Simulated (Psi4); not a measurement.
# A workflow on SiO2 (silicon dioxide molecule)

Wanted: a geometry optimisation (singlet SiO2, wB97X-D/def2-SVP), then a single-point energy (doublet [SiO2]+, U-wB97X-D/def2-SVP), then a geometry optimisation (doublet [SiO2]+, U-wB97X-D/def2-SVP), then a single-point energy (singlet SiO2, wB97X-D/def2-SVP) of O2Si. 

The calculation is run with Psi4 1.11.

**1. The system as given**

SiO2: 3 atoms, total charge 0, spin state singlet. As SMILES, `O=[Si]=O`. All atoms were displaced at random from a relaxed shape. The run starts from this shape.

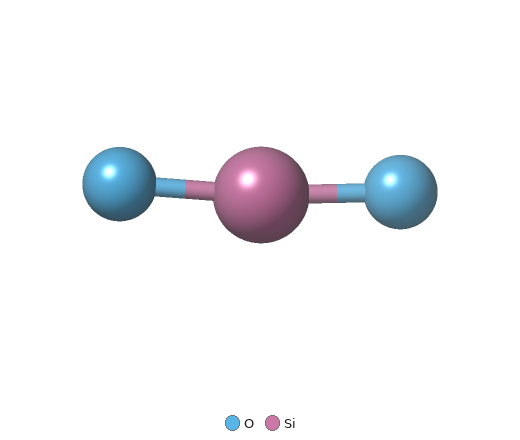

The structure, seen from a chosen angle (oxygen blue, silicon pink).

**2. A geometry optimisation at wB97X-D/def2-SVP (density fitting) (run 1)**

Contents of o2si.xyz:

```xyz
3
O2Si
O      0.670274     1.174279     0.544592
Si     0.053605    -0.046678     0.000221
O     -0.678385    -1.276964    -0.436268
```

Contents of calc.py:

```python
import psi4

psi4.set_memory(1600000000)
psi4.set_num_threads(1)
psi4.set_output_file('o2si.out', False)

with open('o2si.xyz') as f:
    atoms = ''.join(f.readlines()[2:])
mol = psi4.geometry('0 1\n' + atoms + 'symmetry c1')

result = psi4.optimize('wb97x-d/def2-SVP')
print(f'total energy {result:.8f} hartree = {result * 27.211386:.5f} eV')
print(mol.to_string(dtype='xyz', units='Angstrom'))
```

Launch:

```sh
$ python calc.py
```

o2si.out:

```text
Psi4 1.11 release

gradient() will perform analytic gradient computation.

   => Loading Basis Set <=

    Name: DEF2-SVP
    Role: ORBITAL
    Keyword: BASIS

   => WB97X-D: Empirical Dispersion <=

    Chai and Head-Gordon Dispersion Correction

        s6 =       1.000000

         ---------------------------------------------------------
                                   SCF
                              RKS Reference
                        1 Threads,   1525 MiB Core
         ---------------------------------------------------------

  ==> Geometry <==

    Molecular point group: c1
    Full point group: Cs

    Geometry (in Angstrom), charge = 0, multiplicity = 1:

       Center              X                  Y                   Z               Mass
    ------------   -----------------  -----------------  -----------------  -----------------
         O            0.087928156940     1.474479465317     0.000000000000    15.994914619570
         SI           0.042087613609     0.002998890645     0.000000000000    27.976926534650
         O           -0.161544184407    -1.479724866450    -0.000000000000    15.994914619570

  Running in c1 symmetry.

  Rotational constants: A =    184.98279  B =      0.23981  C =      0.23950 [cm^-1]
  Rotational constants: A = 5545644.65780  B =   7189.26209  C =   7179.95414 [MHz]
  Nuclear repulsion =   91.282188023367311

  Charge       = 0
  Multiplicity = 1
  Electrons    = 30
  Nalpha       = 15
  Nbeta        = 15

  ==> Algorithm <==

  SCF Algorithm Type is DF.
  DIIS enabled.
  MOM disabled.
  Fractional occupation disabled.
  Guess Type is SAD.
  Energy threshold   = 1.00e-08
  Density threshold  = 1.00e-08
  Integral threshold = 1.00e-12

  ==> Primary Basis <==

  Basis Set: DEF2-SVP
    Blend: DEF2-SVP
    Number of shells: 20
    Number of basis functions: 46
    Number of Cartesian functions: 49
    Spherical Harmonics?: true
    Max angular momentum: 2

  ==> DFT Potential <==

   => LibXC <=

    Version 7.1.2

   => Composite Functional: WB97X-D <=

    wB97X-D Hyb-GGA Exchange-Correlation Functional

    Deriv               =              1
    GGA                 =           TRUE
    Meta                =          FALSE

    Exchange Hybrid     =           TRUE
    MP2 Hybrid          =          FALSE

   => Exchange-Correlation Functionals <=

    1.0000   wB97X-D range-separated functional

   => Exact (HF) Exchange <=

    0.7780            HF,LR [omega = 0.2000]
    0.2220               HF

   => LibXC Density Thresholds  <==

    XC_HYB_GGA_XC_WB97X_D:  1.00E-14

   => Molecular Quadrature <=

    Radial Scheme          =       TREUTLER
    Pruning Scheme         =           NONE
    Nuclear Scheme         =       TREUTLER

    Blocking Scheme        =         OCTREE
    BS radius alpha        =              1
    Pruning alpha          =              1
    Radial Points          =             75
    Spherical Points       =            302
    Total Points           =          64602
    Total Blocks           =            562
    Max Points             =            256
    Max Functions          =             45
    Weights Tolerance      =       1.00E-15

   => Loading Basis Set <=

    Name: (DEF2-SVP AUX)
    Role: JKFIT
    Keyword: DF_BASIS_SCF

  ==> Integral Setup <==

  DFHelper Memory: AOs need 0.014 GiB; user supplied 1.047 GiB.
  SCF_SUBTYPE=INCORE selected. In-core MEM_DF algorithm will be used.
  Using in-core AOs.

  ==> MemDFJK: Density-Fitted J/K Matrices <==

    J tasked:                   Yes
    K tasked:                   Yes
    wK tasked:                  Yes
    Omega:                2.000E-01
    Memory [MiB]:              1072
    Algorithm:                 Core
    Schwarz Cutoff:           1E-12
    Mask sparsity (%):       1.6068
    Fitting Condition:        1E-10

   => Auxiliary Basis Set <=

  Basis Set: (DEF2-SVP AUX)
    Blend: DEF2-UNIVERSAL-JKFIT
    Number of shells: 88
    Number of basis functions: 282
    Number of Cartesian functions: 341
    Spherical Harmonics?: true
    Max angular momentum: 4

  Cached 100.0% of DFT collocation blocks in 0.071 [GiB].

  Minimum eigenvalue in the overlap matrix is 1.8599226775E-02.
  Reciprocal condition number of the overlap matrix is 5.6024112314E-03.
    Using symmetric orthogonalization.

  ==> Pre-Iterations <==

  SCF Guess: Superposition of Atomic Densities via on-the-fly atomic UHF (no occupation information).

   -------------------------
    Irrep   Nso     Nmo
   -------------------------
     A         46      46
   -------------------------
    Total      46      46
   -------------------------

  ==> Iterations <==

                           Total Energy        Delta E     RMS |[F,P]|

[... 2 lines left out ...]
   @DF-RKS iter   2:  -438.84276826494136    4.48148e-01   3.09041e-02 DIIS/ADIIS
[... 2 lines left out ...]
   @DF-RKS iter   5:  -439.65125259170509   -2.43409e-04   3.20876e-04 DIIS/ADIIS
[... 2 lines left out ...]
   @DF-RKS iter   8:  -439.65134345151540   -2.98696e-07   1.57019e-06 DIIS
[... 2 lines left out ...]
   @DF-RKS iter  11:  -439.65134346089343   -6.36646e-12   1.06275e-08 DIIS
[... 28 lines left out ...]
    Final Occupation by Irrep:
[... 10 lines left out ...]
    One-Electron Energy =                -789.5665179770383020
[... 2 lines left out ...]
    Empirical Dispersion Energy =          -0.0001444677478987
[... 16 lines left out ...]
 Dipole X            :          0.1747998            0.0005638            0.1753636
[... 74 lines left out ...]
    Weights Tolerance      =       1.00E-15
[... 141 lines left out ...]
   @DF-RKS iter   0:  -439.61397056526584   -4.39614e+02   2.73943e-03
[... 2 lines left out ...]
   @DF-RKS iter   3:  -439.65429216162659   -2.60088e-04   1.05148e-04 DIIS/ADIIS
[... 2 lines left out ...]
   @DF-RKS iter   6:  -439.65430734875400   -8.82326e-07   3.58708e-06 DIIS
[... 2 lines left out ...]
   @DF-RKS iter   9:  -439.65430740432157   -5.84919e-11   3.09100e-08 DIIS
[... 8 lines left out ...]
    Final Occupation by Irrep:
[... 10 lines left out ...]
    One-Electron Energy =                -786.4816226890577582
[... 2 lines left out ...]
    Empirical Dispersion Energy =          -0.0001486262925703
[... 16 lines left out ...]
 Dipole X            :          0.0909395            0.0003000            0.0912395
[... 42 lines left out ...]
    Weights Tolerance      =       1.00E-15
[... 48 lines left out ...]
	   Step    Total Energy     Delta E     Max Force     RMS Force      Max Disp      RMS Disp   ~
[... 85 lines left out ...]
                           Total Energy        Delta E     RMS |[F,P]|
[... 3 lines left out ...]
   @DF-RKS iter   2:  -439.65451014528952   -1.32559e-05   1.17528e-04 DIIS/ADIIS
[... 2 lines left out ...]
   @DF-RKS iter   5:  -439.65452425606480   -3.34207e-07   8.26809e-06 DIIS
[... 2 lines left out ...]
   @DF-RKS iter   8:  -439.65452434942563   -1.47963e-10   2.91364e-08 DIIS
[... 8 lines left out ...]
    Final Occupation by Irrep:
[... 10 lines left out ...]
    One-Electron Energy =                -786.0193595617481606
[... 2 lines left out ...]
    Empirical Dispersion Energy =          -0.0001491564224041
[... 16 lines left out ...]
 Dipole X            :          0.0367925            0.0001218            0.0369143
[... 42 lines left out ...]
    Weights Tolerance      =       1.00E-15
[... 48 lines left out ...]
	   Step    Total Energy     Delta E     Max Force     RMS Force      Max Disp      RMS Disp
[... 85 lines left out ...]
                           Total Energy        Delta E     RMS |[F,P]|
[... 3 lines left out ...]
   @DF-RKS iter   2:  -439.65455360079278   -5.88004e-06   5.77038e-05 DIIS
[... 2 lines left out ...]
   @DF-RKS iter   5:  -439.65455746547678   -9.77383e-08   4.02740e-06 DIIS
[... 2 lines left out ...]
   @DF-RKS iter   8:  -439.65455748857113   -4.24052e-11   1.52292e-08 DIIS
[... 8 lines left out ...]
    Final Occupation by Irrep:
[... 10 lines left out ...]
    One-Electron Energy =                -785.8562917715953517
[... 2 lines left out ...]
    Empirical Dispersion Energy =          -0.0001493287111303
[... 16 lines left out ...]
 Dipole X            :          0.0026214            0.0000087            0.0026301
[... 42 lines left out ...]
    Weights Tolerance      =       1.00E-15
[... 48 lines left out ...]
	   Step    Total Energy     Delta E     Max Force     RMS Force      Max Disp      RMS Disp
[... 85 lines left out ...]
                           Total Energy        Delta E     RMS |[F,P]|
[... 3 lines left out ...]
   @DF-RKS iter   2:  -439.65455774790735   -2.59076e-08   2.78860e-06 DIIS
[... 2 lines left out ...]
   @DF-RKS iter   5:  -439.65455775844174   -4.52701e-10   2.55992e-07 DIIS
[... 2 lines left out ...]
  Energy and wave function converged.
[... 1 line left out ...]
  ==> Post-Iterations <==

   Electrons on quadrature grid:
      Ntotal   =   30.0000108621 ; deviation = 1.086e-05

    Orbital Energies [Eh]
    ---------------------

    Doubly Occupied:

       1A    -66.343667     2A    -19.277774     3A    -19.277619
       4A     -5.481910     5A     -3.831173     6A     -3.831173
       7A     -3.825158     8A     -1.076197     9A     -1.049786
      10A     -0.548114    11A     -0.473279    12A     -0.468107
      13A     -0.468107    14A     -0.422534    15A     -0.422534

    Virtual:

      16A     -0.046349    17A      0.052531    18A      0.052532
      19A      0.266612    20A      0.283562    21A      0.447780
      22A      0.447780    23A      0.489651    24A      0.489657
[... 6 lines of this table left out ...]
      43A      3.022828    44A      3.022828    45A      3.313766
      46A      3.444458

    Final Occupation by Irrep:
              A
    DOCC [    15 ]
    NA   [    15 ]
    NB   [    15 ]

  @DF-RKS Final Energy:  -439.65455775853593

   => Energetics <=

    Nuclear Repulsion Energy =             89.4476875408967089
    One-Electron Energy =                -785.8728766512043649
    Two-Electron Energy =                 284.0887380567181140
    DFT Exchange-Correlation Energy =     -27.3179573927535699
    Empirical Dispersion Energy =          -0.0001493121928388
    VV10 Nonlocal Energy =                  0.0000000000000000
    Total Energy =                       -439.6545577585359297

Computation Completed

Properties will be evaluated at   0.000000,   0.000000,   0.000000 [a0]

Properties computed using the SCF density matrix

 Multipole Moments:

 ------------------------------------------------------------------------------------
     Multipole            Electronic (a.u.)      Nuclear  (a.u.)        Total (a.u.)
 ------------------------------------------------------------------------------------

 L = 1.  Multiply by 2.5417464519 to convert [e a0] to [Debye]
 Dipole X            :          0.0005570            0.0000018            0.0005589
 Dipole Y            :         -0.0001420           -0.0000005           -0.0001425
 Dipole Z            :          0.0000000            0.0000000            0.0000000
 Magnitude           :                                                    0.0005768

 ------------------------------------------------------------------------------------

	total time  =          1 seconds =       0.02 minutes

         ------------------------------------------------------------
                                   SCF GRAD
         ------------------------------------------------------------

  ==> Geometry <==

    Molecular point group: c1
    Full point group: Cs

    Geometry (in Angstrom), charge = 0, multiplicity = 1:

       Center              X                  Y                   Z               Mass
    ------------   -----------------  -----------------  -----------------  -----------------
         O            0.127250185688     1.509174681418    -0.000000000000    15.994914619570
         SI           0.000137776325    -0.000035141973     0.000000000000    27.976926534650
         O           -0.127491172166    -1.509113214106    -0.000000000000    15.994914619570

  Nuclear repulsion =   89.447687540896709

   => Molecular Quadrature <=

    Radial Scheme          =       TREUTLER
    Pruning Scheme         =           NONE
    Nuclear Scheme         =       TREUTLER

    Blocking Scheme        =         OCTREE
    BS radius alpha        =              1
    Pruning alpha          =              1
    Radial Points          =             75
    Spherical Points       =            302
    Total Points           =          64652
    Total Blocks           =            569
    Max Points             =            255
    Max Functions          =             45
    Weights Tolerance      =       1.00E-15

  -Total Gradient:
     Atom            X                  Y                   Z
    ------   -----------------  -----------------  -----------------
       1       -0.000002304315     0.000136289007     0.000000000000
       2        0.000019290412    -0.000102628001     0.000000000000
       3       -0.000016401394    -0.000030940691    -0.000000000000

	total time  =          0 seconds =       0.00 minutes

    			-----------------------------------------

    			 OPTKING 3.0: for geometry optimizations

    			        with contributions from

    			-----------------------------------------

	                            ===> Fragment 1 <==

	 Z (Atomic Numbers)          Masses                          Geom
	       8.000000            15.994915          0.24046800  2.85192682 -0.00000000
	      14.000000            27.976927          0.00026036 -0.00006641  0.00000000
	       8.000000            15.994915         -0.24092340 -2.85181067 -0.00000000

	 - Coordinate -           - BOHR/RAD -       - ANG/DEG -
	 R(1,2)           =         2.862091           1.514553
	 R(2,3)           =         2.861925           1.514466
	 L(1,2,3)         =         3.141245         179.980109
	 l(1,2,3)         =         3.141593         180.000000

	        --- Internal Coordinate Step in ANG or DEG, aJ/ANG or AJ/DEG ---
	-------------------------------------------------------------------------------
	           Coordinate      Previous         Force          Change          New
	           ----------      --------        ------          ------        ------
	               R(1,2)       1.51455       -0.00111       -0.00011       1.51444
	               R(2,3)       1.51447       -0.00027       -0.00003       1.51443
	             L(1,2,3)     179.98011        0.00000        0.01981     179.99992
	             l(1,2,3)     180.00000        0.00000        0.00000     180.00000
	-------------------------------------------------------------------------------

	                                 ==> Convergence Check <==

	Measures of convergence in internal coordinates in au.

	Criteria marked as inactive (o), active & met (*), and active & unmet ( ).

	----------------------------------------------------------------------------------------------
	   Step    Total Energy     Delta E     Max Force     RMS Force      Max Disp      RMS Disp
	----------------------------------------------------------------------------------------------
	  Convergence Criteria     1.00e-06 *    3.00e-04 *             o    1.20e-03 *             o
	----------------------------------------------------------------------------------------------
	     4    -439.65455776   -2.70e-07 *    1.35e-04 *    7.21e-05 o    3.46e-04 *    2.04e-04 o  ~
	----------------------------------------------------------------------------------------------

Next Geometry in Ang
	Fragment 1 (Ang)

	    O   0.1273301403   1.5090843426  -0.0000000000
	   Si  -0.0000339541   0.0000054792   0.0000000000
	    O  -0.1273993964  -1.5090634965  -0.0000000000

    Final optimized geometry and variables:
    Molecular point group: c1
    Full point group: Cs

    Geometry (in Angstrom), charge = 0, multiplicity = 1:

    O            0.127250185688     1.509174681418    -0.000000000000
    SI           0.000137776325    -0.000035141973     0.000000000000
    O           -0.127491172166    -1.509113214106    -0.000000000000

[set-up sections that repeat, and orbital energies of the middle runs, are left out above]
```

The script printed:

```text
Optimizer: Optimization complete!
total energy -439.65455776 hartree = -11963.60988 eV
3
0 1 O2Si
O                     0.127250185688     1.509174681418     0.000000000000
Si                    0.000137776325    -0.000035141973     0.000000000000
O                    -0.127491172166    -1.509113214106     0.000000000000
```

Run time: 6.9 s. Hardware: 1 thread of Intel Xeon 6975P-C (Granite Rapids), shared host; peak memory 0.31 GiB.

The path in brief:

| step | energy from the first frame kept (eV) | largest force (eV/Å) |
| --- | --- | --- |
| 0 | 0.0000 | 2.9386 |
| 1 | -0.0807 | 0.5029 |
| 2 | -0.0866 | 0.1374 |
| 3 | -0.0875 | 0.0184 |
| 4 | -0.0875 | 0.0070 |

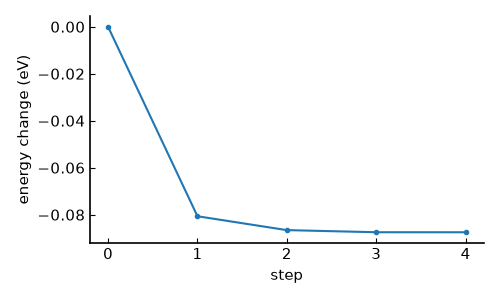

Energy along the run.

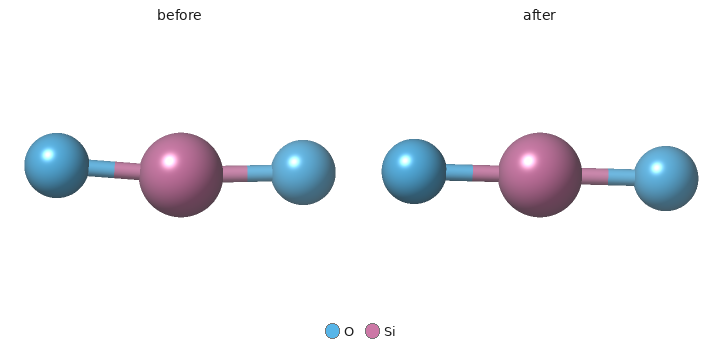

Before and after, at one scale.

After the run. Bond lengths: O1–Si2 1.515 Å, Si2–O3 1.514 Å. Angles: O1–Si2–O3 180.0°.

**3. The doublet cation: the energy at U-wB97X-D/def2-SVP (density fitting) (run 2)**

Contents of input.inp:

```
memory 1600 MB

molecule mol {
  1 2
  O      0.711680     1.203067     0.530213
  Si     0.022928    -0.049195     0.028885
  O     -0.666134    -1.301349    -0.472025
}

set {
  basis def2-SVP
  reference uks
}

E, wfn = energy('wb97x-d', return_wfn=True)
```

Launch:

```sh
$ psi4 -i input.inp -o input.out -n 1
```

input.out, cut to the lines that bear on the results:

```text
[...]
  Running in cs symmetry.
[...]
  Nuclear repulsion =   89.447702419386644
[...]
  Multiplicity = 2
[...]
  Nalpha       = 15
  Nbeta        = 14
[...]
    Number of basis functions: 46
[...]
   @DF-UKS iter   1:  -439.02411862866774   -2.19647e-01   1.65694e-02 ADIIS/DIIS
[...]
   @DF-UKS iter  10:  -439.19661030083648   -1.73618e-08   7.06156e-07 DIIS
[...]
   @S^2 Observed:                8.030940535E-01
[...]
  @DF-UKS Final Energy:  -439.19661030083648
   => Energetics <=
    Nuclear Repulsion Energy =             89.4477024193866441
    One-Electron Energy =                -775.7766614076867882
    Two-Electron Energy =                 274.2321142074645195
    DFT Exchange-Correlation Energy =     -27.0996162078379399
    Empirical Dispersion Energy =          -0.0001493121628769
    VV10 Nonlocal Energy =                  0.0000000000000000
    Total Energy =                       -439.1966103008364826
  UHF NO Occupations:
  HONO-2 :   10 Ap 1.9990180
  HONO-1 :   11 Ap 1.9754328
[...]
```

Wall time 2.2 s (1 thread of Intel Xeon 6975P-C (Granite Rapids), shared host); peak memory 0.28 GiB.

(Part 1 of 3 ends here.)
